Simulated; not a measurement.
# NaY2B2: one candidate structure, part 2 of 3

Where does NaY2B2 go from the start given, CaH2O2 type (P-3m1, No. 164)?

DFT PBE, scalar-relativistic, plane waves, PAW.

### Step 3. Rough relaxation on the coarse mesh

input.yaml reads:

```yaml
crystal:
  lattice:
    - [4.2180180722, 0.0, 0.0]
    - [-2.1090090361, 3.6529108042, 0.0]
    - [0.0, 0.0, 5.7717120903]
  atoms:
    - { symbol: Na, position: [0.0, 0.0, 0.0] }
    - { symbol: "Y", position: [0.3333333333, 0.6666666667, 0.5744] }
    - { symbol: "Y", position: [0.6666666667, 0.3333333333, 0.4256] }
    - { symbol: B, position: [0.3333333333, 0.6666666667, 0.7663] }
    - { symbol: B, position: [0.6666666667, 0.3333333333, 0.2337] }
basis:
  ecutwfc: 420
kpoints:
  mp_grid: { grid: [6, 6, 4] }
hamiltonian:
  xc: pbe
scf:
  occupations: { method: gaussian, width: 0.1 }
  lower_state_search: "off"
output:
  forces: true
  stress: true
  eigenvalues: true
relax:
  adjacent_minimum: "off"
  f_tol: 0.04
  max_steps: 70
  cell: { stress_tol: 0.4 }
```

The run is started by

```console
$ dft run input.yaml --threads 1 --pin off --max-ram 2560MiB --backend cpu --events-out ev --progress --plain --runs-dir out
```

The program printed:

```text
Warning: RAYON_NUM_THREADS=1 ignored (pool sized by the plan → 1); use --threads N
Engine: dft, aarch64-unknown-linux-gnu
Pseudopotentials: kind: paw
Pseudopotential: Na, paw, valence charge 9, recommended cutoff 420 eV (normal), Na.paw
Pseudopotential: Y, paw, valence charge 11, recommended cutoff 420 eV (normal), Y.paw
Pseudopotential: B, paw, valence charge 3, recommended cutoff 420 eV (normal), B.paw
Functional definition: PBE
  parameter kappa = 0.804
  parameter beta = 0.06672455060314922
  exchange = pbe_x(kappa = kappa, mu = beta*pi^2/3)
  correlation = pbe_c(beta = beta)
Crystal: 5 atoms, lattice volume = 88.931 Å³
Basis set: ecut = 420 eV, 1693 PW (Γ), exchange–correlation on 60×60×80 points (8 copies of the dense FFT grid, shifted against one another)
Bands: 24, of which v1, the nominal top of the filled ones, is band 19 counted from 1 (18 counted from 0)
Symmetry: 12 space group operations
Space group: P-3m1 (ITA 164), of the structure as read, at distance tolerance 4.5e-5 Å
k-points: 24 of 144
Non-local potential: Na, projectors of the file, l = 0: 3, l = 1: 2, l = 2: 1
Non-local potential: Y, projectors of the file, l = 0: 3, l = 1: 2, l = 2: 2, l = 3: 1
Non-local potential: B, projectors of the file, l = 0: 2, l = 1: 2, l = 2: 1
PAW form: soft (Blöchl's): semilocal exchange-correlation on the pseudo side does not see the compensation charge
PAW one-centre angular grid: Na, 110 points (default); XC on 64 Gauss nodes
PAW one-centre angular grid: Y, 590 points (default); XC on 64 Gauss nodes
PAW one-centre angular grid: B, 110 points (default); XC on 64 Gauss nodes
Initial density: superposition of atomic densities (neutral atoms: chi_scale 0, normalization atom), corrected by the library's trained network
Initial wavefunctions: pseudopotential atomic-orbital guess
Functional: x = pbe(κ = 0.804, μ = 0.2195149727645171), c = pbe(β = 0.06672455060314922)
SCF iter   1: F=—  HF=-9605.125900 eV  |F-HF|=—  |Δ(HF+E_count)|=         —  Δρ=6.35e-1  dr2=3.50e2  ethr=1.77e-3  ⟨swp⟩=6.6  Hψ=3207  notcnv=0
preconditioner: auto → LDOS  [metal: Δε(μ)=0.090 eV  Ē_g=6.794 eV  σ=0.100 eV  W_gap=0.45  n_scr=22 (ndim 8)  ℏωp=14.2 eV  f_vac=0.274  D(μ)=5.05/eV (n_scr^D=52)  β→1.0]
SCF iter   2: F=—  HF=-9445.745371 eV  |F-HF|=—  |Δ(HF+E_count)|=    1.59e2  Δρ=2.59e-1  dr2=5.34e1  ethr=1.77e-3  ⟨swp⟩=9.3  Hψ=3471  notcnv=1  defer=3
SCF iter   3: F=—  HF=-9432.918901 eV  |F-HF|=—  |Δ(HF+E_count)|=    1.28e1  Δρ=3.99e-2  dr2=1.78e0  ethr=1.77e-3  ⟨swp⟩=7.2  Hψ=2205  notcnv=0  defer=27
SCF iter   4: F=—  HF=-9432.845813 eV  |F-HF|=—  |Δ(HF+E_count)|=   7.31e-2  Δρ=1.30e-2  dr2=8.46e-2  ethr=1.77e-3  ⟨swp⟩=3.1  Hψ=1371  notcnv=0  defer=28
SCF iter   5: F=—  HF=-9432.838504 eV  |F-HF|=—  |Δ(HF+E_count)|=   7.31e-3  Δρ=5.54e-3  dr2=1.58e-2  ethr=2.29e-4  ⟨swp⟩=2.0  Hψ=1130  notcnv=0  defer=29
SCF iter   6: F=—  HF=-9432.831566 eV  |F-HF|=—  |Δ(HF+E_count)|=   6.94e-3  Δρ=1.05e-3  dr2=6.31e-4  ethr=4.26e-5  ⟨swp⟩=2.0  Hψ=976  notcnv=0  defer=29
SCF iter   7: F=—  HF=-9432.831671 eV  |F-HF|=—  |Δ(HF+E_count)|=   1.06e-4  Δρ=3.48e-4  dr2=1.50e-4  ethr=1.70e-6  ⟨swp⟩=2.0  Hψ=990  notcnv=0  defer=29
SCF iter   8: F=—  HF=-9432.831646 eV  |F-HF|=—  |Δ(HF+E_count)|=   2.53e-5  Δρ=6.69e-5  dr2=4.29e-6  ethr=4.04e-7  ⟨swp⟩=2.0  Hψ=916  notcnv=0  defer=29
SCF iter   9: F=—  HF=-9432.831664 eV  |F-HF|=—  |Δ(HF+E_count)|=   1.83e-5  Δρ=1.66e-5  dr2=2.32e-7  ethr=1.16e-8  ⟨swp⟩=2.3  Hψ=979  notcnv=0  defer=29
SCF iter  10: F=-9432.831665 eV  HF=-9432.831665 eV  |F-HF|=1.25e-9  |Δ(HF+E_count)|=   2.44e-7  Δρ=3.54e-6  dr2=1.05e-8  ethr=2.70e-10  ⟨swp⟩=15.1  Hψ=3999  notcnv=0
SCF 1 converged in 10 iterations: F = -9432.831665 eV  dr2 = 1.05e-8
relax step   1: F+E_penalty+E_count = -9432.83166463 eV  Δ(F+E_penalty+E_count) = +0.000e0 eV  max|allowed force component| = 1.140e2 eV/Å  Δτ_max = 0.0000 Å  P = +158.337 GPa  Ω = 88.931 Å³  (10 SCF iters, dr2 threshold 1.00e-7 eV, accepted)
Crystal: 5 atoms, lattice volume = 98.101 Å³
Basis set: ecut = 420 eV, 1911 PW (Γ), exchange–correlation on 60×60×80 points (8 copies of the dense FFT grid, shifted against one another)
Initial density: handed on by an earlier stage of this run
Initial wavefunctions: those handed on with the density
SCF iter   1: F=—  HF=-9476.953563 eV  |F-HF|=—  |Δ(HF+E_count)|=         —  Δρ=1.12e-1  dr2=1.47e1  ethr=3.10e-3  ⟨swp⟩=7.4  Hψ=3150  notcnv=0
preconditioner: auto → Kerker (q_TF=auto, 2.319 Å⁻¹)  [metal: Δε(μ)=0.029 eV  Ē_g=3.850 eV  σ=0.100 eV  W_gap=0.16  n_scr=22 (ndim 8)  ℏωp=13.5 eV  f_vac=0.009  D(μ)=3.91/eV (n_scr^D=34)]
SCF iter   2: F=—  HF=-9473.282084 eV  |F-HF|=—  |Δ(HF+E_count)|=    3.67e0  Δρ=5.73e-2  dr2=4.09e0  ethr=3.10e-3  ⟨swp⟩=3.2  Hψ=1292  notcnv=0  defer=18
SCF iter   3: F=—  HF=-9471.975617 eV  |F-HF|=—  |Δ(HF+E_count)|=    1.31e0  Δρ=7.15e-3  dr2=1.25e-1  ethr=3.10e-3  ⟨swp⟩=4.2  Hψ=1419  notcnv=0  defer=18
SCF iter   4: F=—  HF=-9471.962806 eV  |F-HF|=—  |Δ(HF+E_count)|=   1.28e-2  Δρ=3.90e-3  dr2=2.61e-2  ethr=3.37e-4  ⟨swp⟩=2.2  Hψ=987  notcnv=0  defer=19
SCF iter   5: F=—  HF=-9471.956784 eV  |F-HF|=—  |Δ(HF+E_count)|=   6.02e-3  Δρ=9.11e-4  dr2=2.53e-3  ethr=7.06e-5  ⟨swp⟩=2.0  Hψ=712  notcnv=0  defer=19
SCF iter   6: F=—  HF=-9471.956601 eV  |F-HF|=—  |Δ(HF+E_count)|=   1.83e-4  Δρ=4.89e-4  dr2=3.93e-4  ethr=6.84e-6  ⟨swp⟩=2.0  Hψ=843  notcnv=0  defer=19
SCF iter   7: F=—  HF=-9471.956688 eV  |F-HF|=—  |Δ(HF+E_count)|=   8.65e-5  Δρ=2.02e-4  dr2=5.54e-5  ethr=1.06e-6  ⟨swp⟩=2.2  Hψ=865  notcnv=0  defer=19
SCF iter   8: F=—  HF=-9471.956671 eV  |F-HF|=—  |Δ(HF+E_count)|=   1.70e-5  Δρ=5.94e-5  dr2=6.71e-6  ethr=1.50e-7  ⟨swp⟩=2.2  Hψ=904  notcnv=0  defer=19
SCF iter   9: F=-9471.956671 eV  HF=-9471.956671 eV  |F-HF|=2.43e-7  |Δ(HF+E_count)|=   1.47e-7  Δρ=1.47e-5  dr2=2.67e-7  ethr=1.35e-9  ⟨swp⟩=10.2  Hψ=3224  notcnv=0
SCF 2 converged in 9 iterations: F = -9471.956671 eV  dr2 = 2.67e-7
relax step   2: F+E_penalty+E_count = -9471.95667104 eV  Δ(F+E_penalty+E_count) = -3.913e1 eV  max|allowed force component| = 2.351e1 eV/Å  Δτ_max = 0.1761 Å  P = +41.085 GPa  Ω = 98.101 Å³  energy of the carried Pulay correction = -9.505e-3 eV  (9 SCF iters, dr2 threshold 5.00e-7 eV, accepted)
Crystal: 5 atoms, lattice volume = 103.876 Å³
Basis set: ecut = 420 eV, 2031 PW (Γ), exchange–correlation on 60×60×80 points (8 copies of the dense FFT grid, shifted against one another)
SCF iter   1: F=—  HF=-9476.822236 eV  |F-HF|=—  |Δ(HF+E_count)|=         —  Δρ=2.52e-2  dr2=1.42e0  ethr=3.10e-3  ⟨swp⟩=7.3  Hψ=2732  notcnv=0
preconditioner: auto → Kerker (q_TF=auto, 2.297 Å⁻¹)  [metal: Δε(μ)=0.038 eV  Ē_g=3.640 eV  σ=0.100 eV  W_gap=0.21  n_scr=22 (ndim 8)  ℏωp=13.1 eV  f_vac=0.005  D(μ)=4.33/eV (n_scr^D=34)]
SCF iter   2: F=—  HF=-9476.579240 eV  |F-HF|=—  |Δ(HF+E_count)|=   2.43e-1  Δρ=1.22e-2  dr2=3.31e-1  ethr=3.10e-3  ⟨swp⟩=2.0  Hψ=842  notcnv=0  defer=2
SCF iter   3: F=—  HF=-9476.499899 eV  |F-HF|=—  |Δ(HF+E_count)|=   7.93e-2  Δρ=1.75e-3  dr2=6.29e-3  ethr=8.96e-4  ⟨swp⟩=2.3  Hψ=836  notcnv=0  defer=16
SCF iter   4: F=—  HF=-9476.499504 eV  |F-HF|=—  |Δ(HF+E_count)|=   3.95e-4  Δρ=5.88e-4  dr2=7.98e-4  ethr=1.70e-5  ⟨swp⟩=2.1  Hψ=841  notcnv=0  defer=17
SCF iter   5: F=—  HF=-9476.499512 eV  |F-HF|=—  |Δ(HF+E_count)|=   7.97e-6  Δρ=1.52e-4  dr2=3.59e-5  ethr=2.16e-6  ⟨swp⟩=2.0  Hψ=718  notcnv=0  defer=17
SCF iter   6: F=—  HF=-9476.499730 eV  |F-HF|=—  |Δ(HF+E_count)|=   2.19e-4  Δρ=3.93e-5  dr2=2.55e-6  ethr=9.70e-8  ⟨swp⟩=2.0  Hψ=727  notcnv=0  defer=17
SCF iter   7: F=-9476.499731 eV  HF=-9476.499731 eV  |F-HF|=5.66e-8  |Δ(HF+E_count)|=   9.41e-7  Δρ=1.12e-5  dr2=2.55e-7  ethr=1.35e-9  ⟨swp⟩=10.0  Hψ=2669  notcnv=0
SCF 3 converged in 7 iterations: F = -9476.499731 eV  dr2 = 2.55e-7
relax step   3: F+E_penalty+E_count = -9476.49973143 eV  Δ(F+E_penalty+E_count) = -4.543e0 eV  max|allowed force component| = 1.589e1 eV/Å  Δτ_max = 0.0262 Å  P = +28.218 GPa  Ω = 103.876 Å³  energy of the carried Pulay correction = -1.503e-2 eV  (7 SCF iters, dr2 threshold 5.00e-7 eV, accepted)
[... from here on, the SCF cycles and remarks between the steps are left out ...]
relax step   4: F+E_penalty+E_count = -9482.72532855 eV  Δ(F+E_penalty+E_count) = -6.226e0 eV  max|allowed force component| = 7.395e0 eV/Å  Δτ_max = 0.1946 Å  P = +12.622 GPa  Ω = 112.409 Å³  energy of the carried Pulay correction = -2.262e-2 eV  (8 SCF iters, dr2 threshold 5.00e-7 eV, accepted)
relax step   5: F+E_penalty+E_count = -9485.56898107 eV  Δ(F+E_penalty+E_count) = -2.844e0 eV  max|allowed force component| = 4.808e0 eV/Å  Δτ_max = 0.1802 Å  P = +4.130 GPa  Ω = 121.943 Å³  energy of the carried Pulay correction = -3.038e-2 eV  (8 SCF iters, dr2 threshold 5.00e-7 eV, accepted)
relax step   6: F+E_penalty+E_count = -9487.33200317 eV  Δ(F+E_penalty+E_count) = -1.763e0 eV  max|allowed force component| = 3.723e0 eV/Å  Δτ_max = 0.1988 Å  P = -0.730 GPa  Ω = 123.551 Å³  energy of the carried Pulay correction = -3.163e-2 eV  (7 SCF iters, dr2 threshold 5.00e-7 eV, accepted)
relax step   7: F+E_penalty+E_count = -9488.88118634 eV  Δ(F+E_penalty+E_count) = -1.549e0 eV  max|allowed force component| = 3.705e0 eV/Å  Δτ_max = 0.1947 Å  P = -3.673 GPa  Ω = 121.476 Å³  energy of the carried Pulay correction = -3.002e-2 eV  (7 SCF iters, dr2 threshold 5.00e-7 eV, accepted)
relax step   8: F+E_penalty+E_count = -9490.47309405 eV  Δ(F+E_penalty+E_count) = -1.592e0 eV  max|allowed force component| = 3.276e0 eV/Å  Δτ_max = 0.1949 Å  P = -5.454 GPa  Ω = 118.554 Å³  energy of the carried Pulay correction = -2.770e-2 eV  (7 SCF iters, dr2 threshold 5.00e-7 eV, accepted)
relax step   9: F+E_penalty+E_count = -9491.83805309 eV  Δ(F+E_penalty+E_count) = -1.365e0 eV  max|allowed force component| = 2.424e0 eV/Å  Δτ_max = 0.1911 Å  P = -6.072 GPa  Ω = 114.488 Å³  energy of the carried Pulay correction = -2.437e-2 eV  (7 SCF iters, dr2 threshold 5.00e-7 eV, accepted)
relax step  10: F+E_penalty+E_count = -9492.94905833 eV  Δ(F+E_penalty+E_count) = -1.111e0 eV  max|allowed force component| = 1.692e0 eV/Å  Δτ_max = 0.1965 Å  P = -5.025 GPa  Ω = 108.389 Å³  energy of the carried Pulay correction = -1.912e-2 eV  (7 SCF iters, dr2 threshold 5.00e-7 eV, accepted)
relax step  11: F+E_penalty+E_count = -9493.61021429 eV  Δ(F+E_penalty+E_count) = -6.612e-1 eV  max|allowed force component| = 7.336e-1 eV/Å  Δτ_max = 0.1950 Å  P = -1.596 GPa  Ω = 100.571 Å³  energy of the carried Pulay correction = -1.191e-2 eV  (7 SCF iters, dr2 threshold 5.00e-7 eV, accepted)
relax step  12: F+E_penalty+E_count = -9493.67707477 eV  Δ(F+E_penalty+E_count) = -6.686e-2 eV  max|allowed force component| = 2.182e-1 eV/Å  Δτ_max = 0.1163 Å  P = +2.084 GPa  Ω = 95.768 Å³  energy of the carried Pulay correction = -7.177e-3 eV  (7 SCF iters, dr2 threshold 5.00e-7 eV, accepted)
relax step  13: F+E_penalty+E_count = -9493.69443435 eV  Δ(F+E_penalty+E_count) = -1.736e-2 eV  max|allowed force component| = 1.218e-1 eV/Å  Δτ_max = 0.0303 Å  P = +0.188 GPa  Ω = 98.136 Å³  energy of the carried Pulay correction = -9.540e-3 eV  (6 SCF iters, dr2 threshold 5.00e-7 eV, accepted)
relax step  14: F+E_penalty+E_count = -9493.69743538 eV  Δ(F+E_penalty+E_count) = -3.001e-3 eV  max|allowed force component| = 3.715e-2 eV/Å  Δτ_max = 0.0193 Å  P = -0.152 GPa  Ω = 98.681 Å³  energy of the carried Pulay correction = -1.008e-2 eV  (6 SCF iters, dr2 threshold 5.00e-7 eV, accepted)
Basis set: ecut = 420 eV, 1919 PW (Γ), exchange–correlation on 64×64×72 points (8 copies of the dense FFT grid, shifted against one another)
Initial wavefunctions: pseudopotential atomic-orbital guess (no wavefunctions were taken with the density)
iter 1 solved again at ethr=9.36e-8 eV; its pass at ethr=3.10e-3 eV (dr2=3.46e-5 eV) is discarded
SCF iter   1: F=—  HF=-9493.704232 eV  |F-HF|=—  |Δ(HF+E_count)|=         —  Δρ=3.96e-4  dr2=1.12e-5  ethr=9.36e-8  ⟨swp⟩=3.0  Hψ=3842  notcnv=0
preconditioner: auto → Kerker (q_TF=auto, 2.317 Å⁻¹)  [metal: Δε(μ)=0.019 eV  Ē_g=4.638 eV  σ=0.100 eV  W_gap=0.11  n_scr=20 (ndim 8)  ℏωp=13.5 eV  f_vac=0.000  D(μ)=3.59/eV (n_scr^D=22)]
SCF iter   2: F=—  HF=-9493.704825 eV  |F-HF|=—  |Δ(HF+E_count)|=   5.93e-4  Δρ=2.04e-4  dr2=2.32e-6  ethr=3.03e-8  ⟨swp⟩=2.0  Hψ=736  notcnv=0
SCF iter   3: F=—  HF=-9493.705030 eV  |F-HF|=—  |Δ(HF+E_count)|=   2.05e-4  Δρ=2.25e-5  dr2=1.17e-7  ethr=6.27e-9  ⟨swp⟩=2.0  Hψ=930  notcnv=0
SCF iter   4: F=—  HF=-9493.705032 eV  |F-HF|=—  |Δ(HF+E_count)|=   1.57e-6  Δρ=3.41e-6  dr2=1.65e-8  ethr=3.16e-10  ⟨swp⟩=2.0  Hψ=1024  notcnv=0
SCF iter   5: F=—  HF=-9493.705032 eV  |F-HF|=—  |Δ(HF+E_count)|=   3.98e-9  Δρ=1.30e-6  dr2=5.84e-9  ethr=4.46e-11  ⟨swp⟩=2.0  Hψ=720  notcnv=0
SCF iter   6: F=-9493.705032 eV  HF=-9493.705032 eV  |F-HF|=5.46e-11  |Δ(HF+E_count)|=   1.98e-9  Δρ=4.26e-7  dr2=2.19e-10  ethr=8.65e-12  ⟨swp⟩=4.0  Hψ=1734  notcnv=0
SCF 15 converged in 6 iterations: F = -9493.705032 eV  dr2 = 2.19e-10
relax step  15: F+E_penalty+E_count = -9493.70503153 eV  Δ(F+E_penalty+E_count) = -7.596e-3 eV  max|allowed force component| = 3.691e-2 eV/Å  Δτ_max = 0.0000 Å  P = -0.181 GPa  Ω = 98.681 Å³  stress off target by 3.33e-1 GPa  SCF on the basis re-selected at this cell (its energy is not comparable with the rows above)  (6 SCF iters)
basis re-selected at this cell: Δ(F+E_penalty+E_count) = -7.596e-3 eV, ΔP = -0.029 GPa vs the last step (what re-selecting the basis moved, of the pressure what is left beyond the Pulay correction that the steps carried, after the strain that the cell walked since its last selection, with what the two solves' SCF thresholds leave and, on support functions, any second-order correction that the steps lacked; it is no measure of the basis error at this ecutwfc). The dense FFT grid was sized anew with the basis: this SCF ran on 32×32×36 points, the steps before it on 30×30×40, so part of this shift can come from that change (see relax.cell in the input reference). This SCF's stress stands 3.33e-1 GPa from its target on what of the cell is left free (relax.cell.stress_tol is 4.00e-1 GPa) and its largest allowed force component is 3.69e-2 eV/Å (relax.f_tol is 4.00e-2 eV/Å): within both
SCF converged after 6 iterations
Free energy (F): -9493.705032 eV
Harris-Foulkes:  -9493.705032 eV  (|F-HF|=5.46e-11)
Internal energy: -9493.687062 eV  (E = F + TS)
E sigma→0 (E₀):  -9493.696047 eV
Entropy (-TS):   -0.017969 eV (-3.594 meV/atom)
Fermi energy:    7.849019 eV
--- Per-component energies (eV) ---
  E_band       = -414.400905
  E_kinetic    = 816.800617
  E_local      = -2563.674813  (includes V_loc(G=0)·N_el)
  E_nonlocal   = 241.339256
  E_hartree    = 881.312755
  E_xc         = -446.883872
  E_vxc        = -520.578105  (∫ρ·V_xc dr)
  E_paw        = -6070.604519  (= ΣΔE_a)
  E_vpaw       = -150.912851  (= ΣTr[D̂ρ^β])
  E_aug_tail   = -0.000038  (compensation charges beyond the density's cutoff)
  E_ewald      = -2351.976449
  E_smearing   = -0.017969  (= −TS)
  E_closure    = 0.000000  (closes the sum)
  Σ components = -9493.705032   (vs F -9493.705032, Δ=0.00e0)
--- Forces (eV/Å), atoms counted from 1 ---
  atom   1  Na     0.00000000     0.00000000     0.00000000
  atom   2  Y      0.00000000    -0.00000000     0.03691075
  atom   3  Y     -0.00000000     0.00000000    -0.03691075
  atom   4  B      0.00000000    -0.00000000     0.00358341
  atom   5  B     -0.00000000     0.00000000    -0.00358341
  max |Σ_I F_I| component: 1.85e-17 eV/Å
--- Stress (GPa, compression-positive) ---
       -0.104635       0.000000       0.000000
        0.000000      -0.104635       0.000000
        0.000000       0.000000      -0.333031
  P = ⅓ Tr σ = -0.1808 GPa (-1.808 kbar)
--- Band table (eV; the first three rows and the last of 24) ---
  k-point 0: bands = ["-43.5469", "-34.0611", "-34.0121", "-15.5190", "-15.4891", "-15.4891", "-14.2000", "-14.1539", "-14.1539", "-14.0064", "-14.0064", "-13.9107", "0.8098", "2.6409", "6.9887", "7.1777", "7.1777", "7.2876", "7.2876", "9.4783", "9.4783", "10.2015", "10.5883", "11.9030"]
  k-point 1: bands = ["-43.5469", "-34.0578", "-34.0154", "-15.5189", "-15.4892", "-15.4892", "-14.1668", "-14.1388", "-14.1388", "-14.0212", "-14.0212", "-13.9512", "1.1535", "2.6342", "6.4824", "6.8066", "6.8066", "7.2898", "7.2898", "8.5612", "10.1580", "10.1580", "10.8207", "12.2929"]
  k-point 2: bands = ["-43.5469", "-34.0539", "-34.0193", "-15.5188", "-15.4894", "-15.4894", "-14.1183", "-14.1183", "-14.1111", "-14.0415", "-14.0415", "-14.0141", "1.7433", "2.3570", "6.2807", "6.5979", "6.5979", "7.1849", "7.1849", "7.3454", "11.1463", "11.5194", "11.5194", "11.6084"]
  k-point 23: bands = ["-43.5467", "-34.0349", "-34.0349", "-15.5303", "-15.5020", "-15.5020", "-14.2160", "-14.2160", "-14.1638", "-14.0486", "-13.9377", "-13.9377", "2.9365", "2.9365", "5.7419", "5.7419", "6.2657", "7.3304", "7.9593", "7.9593", "9.7695", "10.2728", "10.8833", "12.2441"]
--- Relaxed structure (14 steps of the walk, 14 accepted, 1 SCFs on fresh bases) ---
  F+E_penalty+E_count = -9493.70503153 eV   max|allowed force component| = 3.691e-2 eV/Å   (the final SCF, on the basis selected at the relaxed cell)
  cell:  # Å, volume = 98.6813 Å³
    - [4.600214738782608, -3.567250853324028e-32, -7.345505634607067e-18]
    - [-2.300107369391304, 3.9839028266493335, 3.672752817303563e-18]
    - [-1.0051200102660535e-17, -1.5606218564739934e-32, 5.384534197128691]
  atoms:
    - { symbol: Na, position: [8.708168779591048e-34, 1.8123585651933213e-33, -8.71612790386302e-19] }
    - { symbol: Y, position: [0.33333333333333337, 0.6666666666666666, 0.28494537203890247] }
    - { symbol: Y, position: [0.6666666666666666, 0.3333333333333333, 0.7150546279610972] }
    - { symbol: B, position: [0.3333333333333333, 0.6666666666666666, 0.7993998487434872] }
    - { symbol: B, position: [0.6666666666666666, 0.3333333333333333, 0.2006001512565124] }
```

Wall time 64 s (1 thread of Arm Neoverse V1, shared host); peak memory 0.37 GiB.

Relaxation path:

```
step  energy from step 1 (eV/cell)  largest force component (eV/Å)  pressure (GPa)  volume (Å³)
   1                        0.0000                        114.0215          158.34        88.93
   2                      -39.1250                         23.5148           41.09        98.10
   3                      -43.6681                         15.8865           28.22       103.88
   4                      -49.8937                          7.3955           12.62       112.41
   5                      -52.7373                          4.8082            4.13       121.94
   6                      -54.5003                          3.7226           -0.73       123.55
   7                      -56.0495                          3.7052           -3.67       121.48
   8                      -57.6414                          3.2757           -5.45       118.55
   9                      -59.0064                          2.4244           -6.07       114.49
  10                      -60.1174                          1.6918           -5.02       108.39
  11                      -60.7785                          0.7336           -1.60       100.57
  12                      -60.8454                          0.2182            2.08        95.77
  13                      -60.8628                          0.1218            0.19        98.14
  14                      -60.8658                          0.0372           -0.15        98.68
  15                      -60.8734                          0.0369           -0.18        98.68
```

Step 1 is the start. Step 15 repeats the geometry before it on a plane-wave basis chosen anew for that cell, so its energy need not be comparable with the rows above.

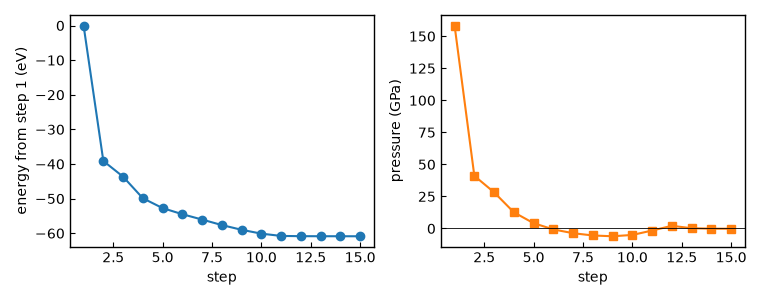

Energy and pressure along the relaxation.

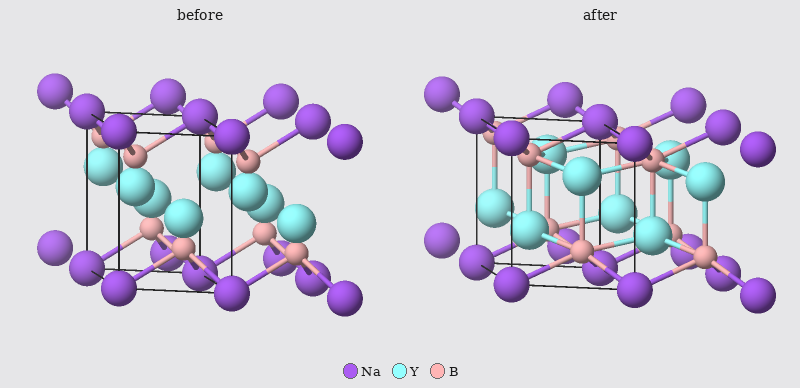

Before and after, at one scale.

|  | before | after | change |
| --- | --- | --- | --- |
| a (Å) | 4.218 | 4.600 | +9.1 % |
| b (Å) | 4.218 | 4.600 | +9.1 % |
| c (Å) | 5.772 | 5.385 | -6.7 % |
| volume (Å³/atom) | 17.79 | 19.74 | +11.0 % |
| shortest distance (Å) | 1.108 | 2.614 | +136.0 % |
| space group (0.01 Å) | P-3m1 | P-3m1 | same |

Forces and stress were held to the start's 12 operations: a distortion of lower symmetry was not tested.

(Continued in part 3 of 3.)
